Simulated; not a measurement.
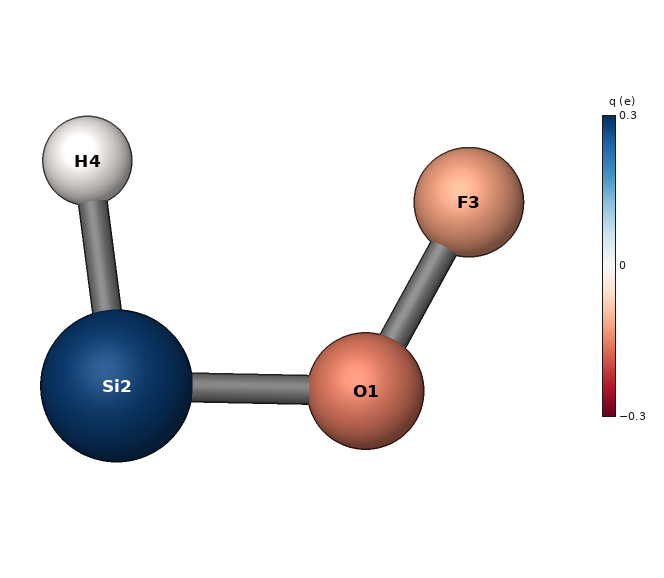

Atoms are coloured by their Mulliken charges. The computed structure is the end point of a PBE0-D4/def2-TZVP optimisation. No frequency run is at hand to confirm it as a minimum. Properties computed with RKS PBE0-D4/def2-TZVP.

List the Mulliken charges.

```csv
atom,value (e)
O1,−0.16
Si2,0.29
F3,−0.12
H4,−0.01
```

Mulliken values depend strongly on the basis set and can even reverse the polarity of a bond.

The PBE0-D4/def2-TZVP run behind this (4 atoms in its input) needed 8 s (wall time) on 2 threads of Arm Neoverse V2. The host was shared, so the time is rough. The program was a development build.
